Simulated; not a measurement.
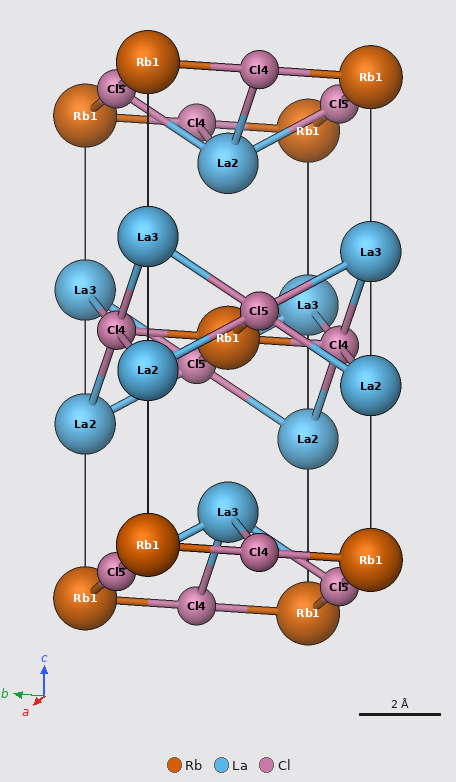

Figure 1. The structure (ball-and-stick view of the cell 2 times as large as that of the calculation, set on its symmetry axes, seen at an oblique angle; atoms are numbered from 1 in the order of the input).

Run report: RbLa2Cl2, single-point calculation

RbLa2Cl2 (I4/mmm, 5 atoms in the cell), computed with DFT, PBE, paw_fr, spin-orbit coupling.

The structure was made by a generator, so it may or may not be a known phase. The run did not end well. Figures and captions count atoms from 1; the log counts them from 0 in places.

What the program printed:
```
Engine: dft, aarch64-unknown-linux-gnu
Pseudopotentials: kind: paw_fr
Pseudopotential: Rb, paw_fr, valence charge 9, recommended cutoff 420 eV (normal), Rb.paw#standard-fr
Pseudopotential: La, paw_fr, valence charge 11, recommended cutoff 420 eV (normal), La.paw#standard-fr
Pseudopotential: Cl, paw_fr, valence charge 7, recommended cutoff 420 eV (normal), Cl.paw#standard-fr
Functional definition: PBE
  parameter kappa = 0.804
  parameter beta = 0.06672455060314922
  exchange = pbe_x(kappa = kappa, mu = beta*pi^2/3)
  correlation = pbe_c(beta = beta)
non-collinear run that drives no moment, with spin-orbit: no starting moment large enough to seed its density (crystal.atoms[].spin), no starting occupations that ask for one, no magnetisation constraint and no magnetic field, so the semilocal B_xc is pinned to zero
Crystal: 5 atoms, lattice volume = 201.636 Å³
Basis set: ecut = 420 eV, 4013 PW (Γ), exchange–correlation on 100×100×100 points (8 copies of the dense FFT grid, shifted against one another)
Bands: 56, of which v1, the nominal top of the filled ones, is band 45 counted from 1 (44 counted from 0)
Symmetry: 16 space group operations + 16 with time reversal
Magnetic group: BNS 139.532 (UNI 1192), of the structure as read, at distance tolerance 5.9e-5 Å
k-points: 102 of 1000
Projection manifold: j_resolved (fully-relativistic pseudo-atomic orbitals)
Non-local potential: Rb, projectors of the file, l = 0: 3, l = 1: 4, l = 2: 4
Non-local potential: La, projectors of the file, l = 0: 3, l = 1: 4, l = 2: 4, l = 3: 6
Non-local potential: Cl, projectors of the file, l = 0: 2, l = 1: 4, l = 2: 4
PAW form: soft (Blöchl's): semilocal exchange-correlation on the pseudo side does not see the compensation charge
PAW one-centre angular grid: Rb, 110 points (default); XC on 64 Gauss nodes
PAW one-centre angular grid: La, 590 points (default); XC on 64 Gauss nodes
PAW one-centre angular grid: Cl, 110 points (default); XC on 64 Gauss nodes
Initial density: superposition of atomic densities (chi_scale 0.1, normalization cell, long waves kept (reshape's long-wave potential 0.03 eV rms))
Initial wavefunctions: pseudopotential atomic-orbital guess
Functional: x = pbe(κ = 0.804, μ = 0.2195149727645171), c = pbe(β = 0.06672455060314922)
SCF iter   1: F=—  HF=-17948.406844 eV  |F-HF|=—  |Δ(HF+E_count)|=         —  Δρ=1.50e-1  dr2=7.91e1  dr2_m=0.00e0 (ungated)  ethr=3.10e-3  |M|=0.00e0 ∫|m|=0.00e0 μB  |m|>n=0.0e0 m-floor=0.0e0 τ_xc=0.0e0  β_m=0.30  ⟨swp⟩=4.9  Hψ=13919  notcnv=0
preconditioner: auto → Kerker (q_TF=auto, 2.125 Å⁻¹)  [metal: Δε(μ)=0.000 eV  Ē_g=5.343 eV  σ=0.100 eV  W_gap=0.00  n_scr=32 (ndim 8)  ℏωp=13.6 eV  f_vac=0.000  D(μ)=33.02/eV (n_scr^D=550)]
spin=Noncollinear: Kerker preconditioning applied to the charge; magnetization (m_x, m_y, m_z) channels mix plain (no charge-response kernel on spin).
SCF iter   2: F=—  HF=-17943.529992 eV  |F-HF|=—  |Δ(HF+E_count)|=    4.88e0  Δρ=4.98e-2  dr2=6.72e0  dr2_m=0.00e0 (ungated)  ethr=3.10e-3  |M|=0.00e0 ∫|m|=0.00e0 μB  |m|>n=0.0e0 m-floor=0.0e0 τ_xc=0.0e0  β_m=0.28  ⟨swp⟩=10.4  Hψ=26861  notcnv=0  defer=14
SCF iter   3: F=—  HF=-17942.463183 eV  |F-HF|=—  |Δ(HF+E_count)|=    1.07e0  Δρ=3.80e-2  dr2=4.16e0  dr2_m=0.00e0 (ungated)  ethr=3.10e-3  |M|=0.00e0 ∫|m|=0.00e0 μB  |m|>n=0.0e0 m-floor=0.0e0 τ_xc=0.0e0  β_m=0.61  ⟨swp⟩=6.7  Hψ=6447  notcnv=0  defer=362
SCF iter   4: F=—  HF=-17941.157883 eV  |F-HF|=—  |Δ(HF+E_count)|=    1.31e0  Δρ=3.96e-2  dr2=4.34e0  dr2_m=0.00e0 (ungated)  ethr=3.10e-3  |M|=0.00e0 ∫|m|=0.00e0 μB  |m|>n=0.0e0 m-floor=0.0e0 τ_xc=0.0e0  β_m=0.82  ⟨swp⟩=5.4  Hψ=40932  notcnv=0
```

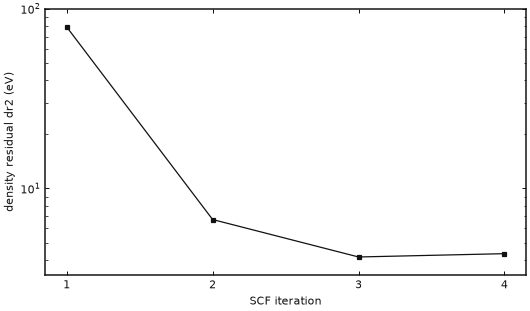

Figure 2. Convergence of the self-consistent field: density residual dr2 against the SCF iteration. The run ended after 4 iterations.

```
automatic band count: the SCF goes on with 68 bands, as 56 were too few: the levels above may hold too much charge
```

This output came from the following input.

The input:
```yaml
crystal:
  lattice:
    - [-2.8630665227, 2.8630665227, 6.149565242]
    - [2.8630665227, -2.8630665227, 6.149565242]
    - [2.8630665227, 2.8630665227, -6.149565242]
  atoms:
    - { symbol: Rb, position: [0.0, 0.0, 0.0] }
    - { symbol: La, position: [0.3612829693, 0.3612829693, 0.0] }
    - { symbol: La, position: [0.6387170307, 0.6387170307, 0.0] }
    - { symbol: Cl, position: [0.5, 0.0, 0.5] }
    - { symbol: Cl, position: [0.0, 0.5, 0.5] }
kpoints:
  mp_grid: { grid: [10, 10, 10] }
hamiltonian:
  xc: pbe
  pseudopotentials: { kind: paw_fr }
scf:
  occupations: { method: gaussian, width: 0.1 }
output:
  forces: true
  eigenvalues: true
  stress: true
accuracy: medium
magnetization:
  noncollinear: true
  spin_orbit: true
```

Run as:
```bash
dft run input.yaml --threads 1 --pin off --max-ram 2560MiB --backend cpu --events-out ev --progress --plain --runs-dir out
```

Outcome:

- outcome: stopped at the time limit
- space group (tolerance 0.01 Å): I4/mmm (139)
- hardware: 1 thread of Arm Neoverse V2, 24 GiB of memory available, shared host
- wall time: 3.7 min
- peak memory: 2 GiB

Settings chosen away from the usual ones: accuracy set to medium; hamiltonian.pseudopotentials set to {"kind": "paw_fr"}; magnetization set to {"noncollinear": true, "spin_orbit": true}; basis.ecutwfc removed. The run was cut off by its time limit, so the output is incomplete.
